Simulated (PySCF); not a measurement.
**Run report: CuPH$_{3}$Cl, single-point calculation**

CuPH$_{3}$Cl (Cu(PH3)Cl), SMILES [PH3]->[Cu][Cl], computed with DF-CCSD(T)/6-31G, RHF (PySCF 2.14.0).

The geometry was optimised with SVWN5/6-31G.

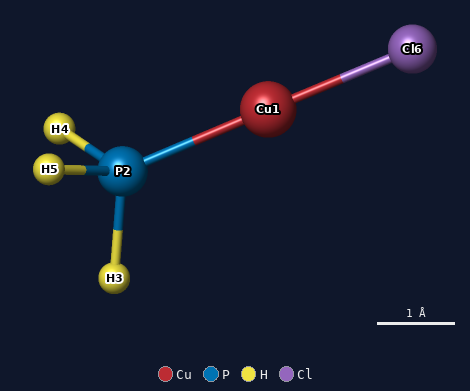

**Figure 1.** The structure (ball-and-stick view, seen at an oblique angle; atoms are numbered from 1 in the order of the input). Sticks mark near contacts. Bond lengths as drawn: Cl–Cu 2.08 Å, Cu–P 2.10 Å and H–P 1.45 Å.

### Summary

```json
{"quantity": "outcome", "value": "converged"}
{"quantity": "total energy", "value": "−2440.964830 hartree"}
{"quantity": "SCF energy", "value": "−2440.550683 hartree"}
{"quantity": "correlation energy", "value": "−0.414148 hartree"}
{"quantity": "(T) correction", "value": "−0.012235 hartree"}
{"quantity": "basis functions", "value": "59"}
{"quantity": "T1 diagnostic", "value": "0.029"}
{"quantity": "HOMO of the SCF reference", "value": "−9.96 eV"}
{"quantity": "LUMO of the SCF reference", "value": "2.03 eV"}
{"quantity": "hardware", "value": "1 thread of AMD EPYC (Zen 3), 189 GiB of memory available, shared host"}
{"quantity": "wall time", "value": "21 s"}
{"quantity": "peak memory", "value": "0.19 GiB"}
```

The record of the run, not the program, notes: large T1 diagnostic.

### Input (run.py)
```python
from pyscf import gto, scf, cc

mol = gto.M(
    atom=[
    ('Cu', (-0.022682, 0.018801, -1.374921)),
    ('P', (-0.023855, 0.005554, 0.727399)),
    ('H', (-1.271285, -0.247996, 1.422086)),
    ('H', (0.384166, 1.202474, 1.437290)),
    ('H', (0.812527, -0.956553, 1.418779)),
    ('Cl', (-0.027950, 0.016263, -3.453731)),
],
    max_memory=1860,
    verbose=4,
    basis='6-31g',
    charge=0,
)

mf = scf.RHF(mol)
mf.kernel()

mycc = cc.CCSD(mf, frozen=15).density_fit()
mycc.kernel()
e_t = mycc.ccsd_t()
e_final = mycc.e_tot + e_t
print('E = %.10f Eh' % e_final)
mf.analyze()
```

Launch command:
```bash
OMP_NUM_THREADS=1 python run.py
```

### Output
```
PySCF version 2.14.0

[INPUT] num. atoms = 6
[INPUT] num. electrons = 64
[INPUT] charge = 0
[INPUT] spin (= nelec alpha-beta = 2S) = 0
[INPUT] symmetry False subgroup None
[INPUT] Mole.unit = angstrom
[INPUT] Symbol           X                Y                Z      unit          X                Y                Z       unit  Magmom
[INPUT]  1 Cu    -0.022682000000   0.018801000000  -1.374921000000 AA   -0.042862767957   0.035528740868  -2.598224132913 Bohr   0.0
[INPUT]  2 P     -0.023855000000   0.005554000000   0.727399000000 AA   -0.045079416701   0.010495538896   1.374584893283 Bohr   0.0
[INPUT]  3 H     -1.271285000000  -0.247996000000   1.422086000000 AA   -2.402380476268  -0.468644519988   2.687353065578 Bohr   0.0
[INPUT]  4 H      0.384166000000   1.202474000000   1.437290000000 AA    0.725968526370   2.272346531910   2.716084461576 Bohr   0.0
[INPUT]  5 H      0.812527000000  -0.956553000000   1.418779000000 AA    1.535453498814  -1.807623193631   2.681103741284 Bohr   0.0
[INPUT]  6 Cl    -0.027950000000   0.016263000000  -3.453731000000 AA   -0.052817845182   0.030732615964  -6.526605697920 Bohr   0.0

nuclear repulsion = 304.72373764731
number of shells = 31
number of NR pGTOs = 194
number of NR cGTOs = 59
basis = 6-31g
ecp = {}

******** <class 'pyscf.scf.hf.RHF'> ********
method = RHF
initial guess = minao
damping factor = 0
level_shift factor = 0
DIIS = <class 'pyscf.scf.diis.CDIIS'>
diis_start_cycle = 1
diis_space = 8
diis_damp = 0
SCF conv_tol = 1e-09
SCF conv_tol_grad = None
SCF max_cycles = 50
direct_scf = True
direct_scf_tol = 1e-13
Set gradient conv threshold to 3.16228e-05
Initial guess from minao.
init E= -2440.15195499276
  HOMO = -0.326349782913712  LUMO = 0.0395388363826883  gap/eV = 9.95634
cycle= 1 E= -2440.49304922746  delta_E= -0.341  |g|= 0.38  |ddm|= 1.82
  HOMO = -0.295439148746889  LUMO = 0.0571103654326696  gap/eV = 9.59336
cycle= 2 E= -2440.54170864737  delta_E= -0.0487  |g|= 0.184  |ddm|= 0.689
  HOMO = -0.351967915354382  LUMO = 0.0721001547648754  gap/eV = 11.53948
cycle= 3 E= -2440.54860435364  delta_E= -0.0069  |g|= 0.0941  |ddm|= 0.222
  HOMO = -0.367488573465498  LUMO = 0.0740062529079637  gap/eV = 12.01369
cycle= 4 E= -2440.55005109774  delta_E= -0.00145  |g|= 0.0237  |ddm|= 0.102
  HOMO = -0.365311888516968  LUMO = 0.0747292914723339  gap/eV = 11.97413
cycle= 5 E= -2440.55055847863  delta_E= -0.000507  |g|= 0.0118  |ddm|= 0.0797
  HOMO = -0.366001354065245  LUMO = 0.0746861422415266  gap/eV = 11.99172
cycle= 6 E= -2440.5506694027  delta_E= -0.000111  |g|= 0.00411  |ddm|= 0.0475
  HOMO = -0.366090957393296  LUMO = 0.0745821641185033  gap/eV = 11.99133
cycle= 7 E= -2440.55068116641  delta_E= -1.18e-05  |g|= 0.00103  |ddm|= 0.0148
  HOMO = -0.366171379651859  LUMO = 0.0744803932920035  gap/eV = 11.99075
cycle= 8 E= -2440.55068257865  delta_E= -1.41e-06  |g|= 0.000331  |ddm|= 0.00492
  HOMO = -0.366111003407013  LUMO = 0.0744892065960689  gap/eV = 11.98934
cycle= 9 E= -2440.55068272419  delta_E= -1.46e-07  |g|= 7.17e-05  |ddm|= 0.00166
  HOMO = -0.366117663334005  LUMO = 0.0744752048144316  gap/eV = 11.98914
cycle= 10 E= -2440.55068272987  delta_E= -5.68e-09  |g|= 2.24e-05  |ddm|= 0.000293
  HOMO = -0.366115297814305  LUMO = 0.0744761251870611  gap/eV = 11.98910
cycle= 11 E= -2440.55068273004  delta_E= -1.71e-10  |g|= 3.5e-06  |ddm|= 4.25e-05
  HOMO = -0.366114797257701  LUMO = 0.0744762863338754  gap/eV = 11.98909
Extra cycle  E= -2440.55068273005  delta_E= -7.28e-12  |g|= 2.05e-06  |ddm|= 8.94e-06
converged SCF energy = -2440.55068273005
ETB for Cl: l = 0, exps = 0.285314 * 2^n , n = 0..17
ETB for Cl: l = 1, exps = 0.285314 * 2^n , n = 0..14
ETB for Cl: l = 2, exps = 0.285314 * 2^n , n = 0..11
ETB for P: l = 0, exps = 0.1996634 * 2^n , n = 0..17
ETB for P: l = 1, exps = 0.1996634 * 2^n , n = 0..14
ETB for P: l = 2, exps = 0.1996634 * 2^n , n = 0..11
ETB for H: l = 0, exps = 0.3225556 * 2^n , n = 0..6
ETB for Cu: l = 0, exps = 0.094664 * 2^n , n = 0..20
ETB for Cu: l = 1, exps = 0.094664 * 2^n , n = 0..17
ETB for Cu: l = 2, exps = 0.094664 * 2^n , n = 0..15
ETB for Cu: l = 3, exps = 0.35553671234346534 * 2^n , n = 0..10
ETB for Cu: l = 4, exps = 1.335316 * 2^n , n = 0..5

WARN: Even tempered Gaussians are generated as DF auxbasis for  Cu

******** <class 'pyscf.cc.dfccsd.RCCSD'> ********
CC2 = 0
CCSD nocc = 17, nmo = 44
frozen orbitals 15
max_cycle = 50
direct = 0
conv_tol = 1e-07
conv_tol_normt = 1e-05
diis_space = 6
diis_start_cycle = 0
diis_start_energy_diff = 1e+09
******** <class 'pyscf.df.df.DF'> ********
auxbasis = None
ETB for Cl: l = 0, exps = 0.285314 * 2^n , n = 0..17
ETB for Cl: l = 1, exps = 0.285314 * 2^n , n = 0..14
ETB for Cl: l = 2, exps = 0.285314 * 2^n , n = 0..11
ETB for P: l = 0, exps = 0.1996634 * 2^n , n = 0..17
ETB for P: l = 1, exps = 0.1996634 * 2^n , n = 0..14
ETB for P: l = 2, exps = 0.1996634 * 2^n , n = 0..11
ETB for H: l = 0, exps = 0.3225556 * 2^n , n = 0..6
ETB for Cu: l = 0, exps = 0.094664 * 2^n , n = 0..20
ETB for Cu: l = 1, exps = 0.094664 * 2^n , n = 0..17
ETB for Cu: l = 2, exps = 0.094664 * 2^n , n = 0..15
ETB for Cu: l = 3, exps = 0.35553671234346534 * 2^n , n = 0..10
ETB for Cu: l = 4, exps = 1.335316 * 2^n , n = 0..5

WARN: Even tempered Gaussians are generated as DF auxbasis for  Cu

Init t2, MP2 energy = -2440.97447833717  E_corr(MP2) -0.423795607123614
Init E_corr(RCCSD) = -0.423795607124936
cycle = 1  E_corr(RCCSD) = -0.360820388914304  dE = 0.0629752182  norm(t1,t2) = 0.150589
cycle = 2  E_corr(RCCSD) = -0.412424627769024  dE = -0.0516042389  norm(t1,t2) = 0.100621
cycle = 3  E_corr(RCCSD) = -0.400155443452925  dE = 0.0122691843  norm(t1,t2) = 0.124082
cycle = 4  E_corr(RCCSD) = -0.399916287842411  dE = 0.000239155611  norm(t1,t2) = 0.027974
cycle = 5  E_corr(RCCSD) = -0.401948495816528  dE = -0.00203220797  norm(t1,t2) = 0.0119396
cycle = 6  E_corr(RCCSD) = -0.402440041985727  dE = -0.000491546169  norm(t1,t2) = 0.00325622
cycle = 7  E_corr(RCCSD) = -0.40199177172247  dE = 0.000448270263  norm(t1,t2) = 0.00234463
cycle = 8  E_corr(RCCSD) = -0.401829333294238  dE = 0.000162438428  norm(t1,t2) = 0.00114946
cycle = 9  E_corr(RCCSD) = -0.401887322550316  dE = -5.79892561e-05  norm(t1,t2) = 0.000481081
cycle = 10  E_corr(RCCSD) = -0.401911362982732  dE = -2.40404324e-05  norm(t1,t2) = 0.000288083
cycle = 11  E_corr(RCCSD) = -0.401903881868146  dE = 7.48111459e-06  norm(t1,t2) = 0.000195362
cycle = 12  E_corr(RCCSD) = -0.401915857942016  dE = -1.19760739e-05  norm(t1,t2) = 7.69932e-05
cycle = 13  E_corr(RCCSD) = -0.401915383832199  dE = 4.74109816e-07  norm(t1,t2) = 4.05112e-05
cycle = 14  E_corr(RCCSD) = -0.401913891886501  dE = 1.4919457e-06  norm(t1,t2) = 2.40941e-05
cycle = 15  E_corr(RCCSD) = -0.401913643392427  dE = 2.48494073e-07  norm(t1,t2) = 1.2216e-05
cycle = 16  E_corr(RCCSD) = -0.401913003468716  dE = 6.39923711e-07  norm(t1,t2) = 6.13986e-06
cycle = 17  E_corr(RCCSD) = -0.401912913673623  dE = 8.97950938e-08  norm(t1,t2) = 2.40178e-06
```

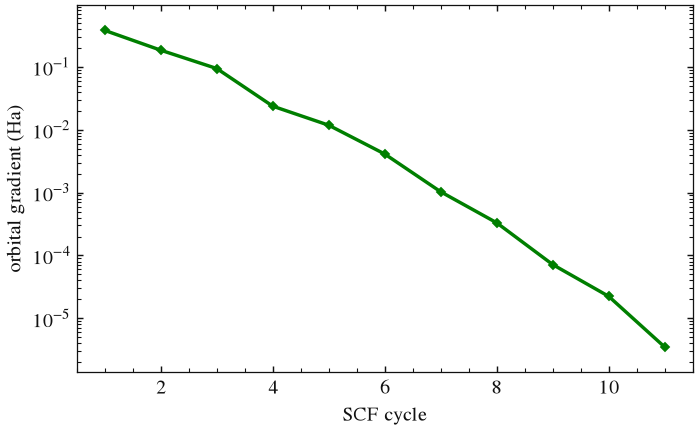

**Figure 2.** Convergence of the self-consistent field: orbital gradient against the SCF cycle. The residual falls at every step.

```
RCCSD converged
E(RCCSD) = -2440.952595643721  E_corr = -0.4019129136736226
RCCSD(T) correction = -0.0122348502933314
E = -2440.9648304940 Eh
**** SCF Summaries ****
Total Energy =                       -2440.550682730047356
Nuclear Repulsion Energy =             304.723737647309974
One-electron Energy =                -4007.831254750596599
Two-electron Energy =                 1262.556834373239099
Two-electron Coulomb Energy =         1379.709214730293979
DFT Exchange-Correlation Energy =     -117.152380357054881
HOMO-LUMO gap [eV] =                    11.989094052580484
**** MO energy ****
MO #1   energy= -328.749834237946  occ= 2
MO #2   energy= -104.709768692298  occ= 2
MO #3   energy= -80.0143695620473  occ= 2
MO #4   energy= -40.8123474311023  occ= 2
MO #5   energy= -35.6124932474315  occ= 2
MO #6   energy= -35.6109699479204  occ= 2
MO #7   energy= -35.6109664926685  occ= 2
MO #8   energy= -10.4503494520957  occ= 2
MO #9   energy= -7.91830299595385  occ= 2
MO #10  energy= -7.9162328084322   occ= 2
MO #11  energy= -7.91623274372685  occ= 2
MO #12  energy= -7.58077301443918  occ= 2
MO #13  energy= -5.47355093143851  occ= 2
MO #14  energy= -5.47355074101634  occ= 2
MO #15  energy= -5.47331814996592  occ= 2
MO #16  energy= -5.00657368827831  occ= 2
MO #17  energy= -3.32880603344295  occ= 2
MO #18  energy= -3.31443182838396  occ= 2
MO #19  energy= -3.31442912229915  occ= 2
MO #20  energy= -0.979805178831372 occ= 2
MO #21  energy= -0.94214688858707  occ= 2
MO #22  energy= -0.594964806504882 occ= 2
MO #23  energy= -0.594943544804629 occ= 2
MO #24  energy= -0.538396635697509 occ= 2
MO #25  energy= -0.477917805769424 occ= 2
MO #26  energy= -0.477916342521871 occ= 2
MO #27  energy= -0.467800837082375 occ= 2
MO #28  energy= -0.467774953593528 occ= 2
MO #29  energy= -0.427822451161981 occ= 2
MO #30  energy= -0.369750126551479 occ= 2
MO #31  energy= -0.366119308621086 occ= 2
MO #32  energy= -0.366114797257701 occ= 2
MO #33  energy= 0.0744762863338754 occ= 0
MO #34  energy= 0.0745501880515125 occ= 0
MO #35  energy= 0.0855556588027602 occ= 0
MO #36  energy= 0.149034380554609  occ= 0
MO #37  energy= 0.149190530020805  occ= 0
MO #38  energy= 0.160275688033322  occ= 0
MO #39  energy= 0.260464309354431  occ= 0
MO #40  energy= 0.294032289324741  occ= 0
MO #41  energy= 0.394608606588545  occ= 0
MO #42  energy= 0.394810465342402  occ= 0
MO #43  energy= 0.416403345284347  occ= 0
MO #44  energy= 0.434205211342266  occ= 0
MO #45  energy= 0.434213828087221  occ= 0
MO #46  energy= 0.617843644693395  occ= 0
MO #47  energy= 0.697649693176728  occ= 0
MO #48  energy= 0.77440392162117   occ= 0
MO #49  energy= 0.774448103048608  occ= 0
MO #50  energy= 0.814199275367185  occ= 0
MO #51  energy= 0.995269445110581  occ= 0
MO #52  energy= 1.09761246324771   occ= 0
MO #53  energy= 1.0978491200874    occ= 0
MO #54  energy= 1.13243668838354   occ= 0
MO #55  energy= 2.46033825413889   occ= 0
MO #56  energy= 2.46036481708539   occ= 0
MO #57  energy= 2.48013323299522   occ= 0
MO #58  energy= 2.48022919334945   occ= 0
MO #59  energy= 2.61456698002032   occ= 0
 ** Mulliken pop on meta-lowdin orthogonal AOs  **
 ** Mulliken pop  **
pop of  0 Cu 1s           2.00000
pop of  0 Cu 2s           1.99999
pop of  0 Cu 3s           1.99986
pop of  0 Cu 4s           0.60390
pop of  0 Cu 5s           0.00386
pop of  0 Cu 2px          2.00000
pop of  0 Cu 2py          2.00000
pop of  0 Cu 2pz          2.00000
pop of  0 Cu 3px          1.99982
pop of  0 Cu 3py          1.99982
pop of  0 Cu 3pz          1.99992
pop of  0 Cu 4px          0.01388
pop of  0 Cu 4py          0.01388
pop of  0 Cu 4pz          0.00656
pop of  0 Cu 5px          0.00232
pop of  0 Cu 5py          0.00232
pop of  0 Cu 5pz          0.00483
pop of  0 Cu 3dxy         1.99954
pop of  0 Cu 3dyz         1.96611
pop of  0 Cu 3dz^2        1.79718
pop of  0 Cu 3dxz         1.96617
pop of  0 Cu 3dx2-y2      1.99952
pop of  0 Cu 4dxy         0.00032
pop of  0 Cu 4dyz         0.00018
pop of  0 Cu 4dz^2        0.00035
pop of  0 Cu 4dxz         0.00018
pop of  0 Cu 4dx2-y2      0.00032
pop of  1 P 1s            1.99998
pop of  1 P 2s            1.99748
pop of  1 P 3s            1.48266
pop of  1 P 4s            0.00417
pop of  1 P 2px           1.99997
pop of  1 P 2py           1.99997
pop of  1 P 2pz           1.99998
pop of  1 P 3px           1.00245
pop of  1 P 3py           1.00246
pop of  1 P 3pz           1.48424
pop of  1 P 4px           0.01832
pop of  1 P 4py           0.01833
pop of  1 P 4pz           0.00553
pop of  2 H 1s            0.94881
pop of  2 H 2s            0.00443
pop of  3 H 1s            0.94891
pop of  3 H 2s            0.00443
pop of  4 H 1s            0.94883
pop of  4 H 2s            0.00443
pop of  5 Cl 1s           2.00000
pop of  5 Cl 2s           1.99998
pop of  5 Cl 3s           1.93024
pop of  5 Cl 4s           0.00420
pop of  5 Cl 2px          2.00000
pop of  5 Cl 2py          2.00000
pop of  5 Cl 2pz          2.00000
pop of  5 Cl 3px          1.98065
pop of  5 Cl 3py          1.98064
pop of  5 Cl 3pz          1.84036
pop of  5 Cl 4px          0.00357
pop of  5 Cl 4py          0.00357
pop of  5 Cl 4pz          0.00058
 ** Mulliken atomic charges  **
charge of    0Cu =      0.61917
charge of    1P =     -0.01555
charge of    2H =      0.04675
charge of    3H =      0.04666
charge of    4H =      0.04674
charge of    5Cl =     -0.74378
Dipole moment(X, Y, Z, Debye):  0.01371, -0.01355,  9.43947
```

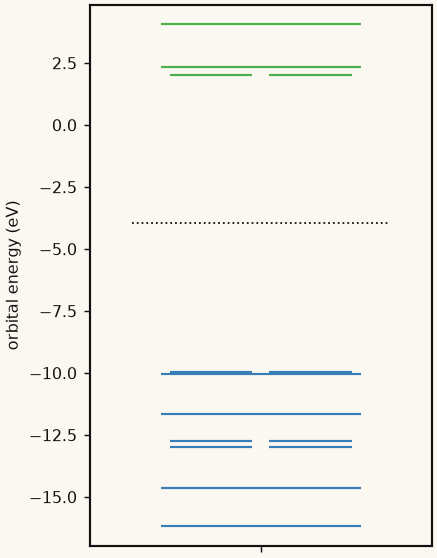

**Figure 3.** Orbital energies near the frontier (SCF reference); the dotted line parts filled from empty levels, and levels within 0.02 eV of each other stand side by side. Highest filled −9.96 eV, lowest empty 2.03 eV, 11.99 eV apart.
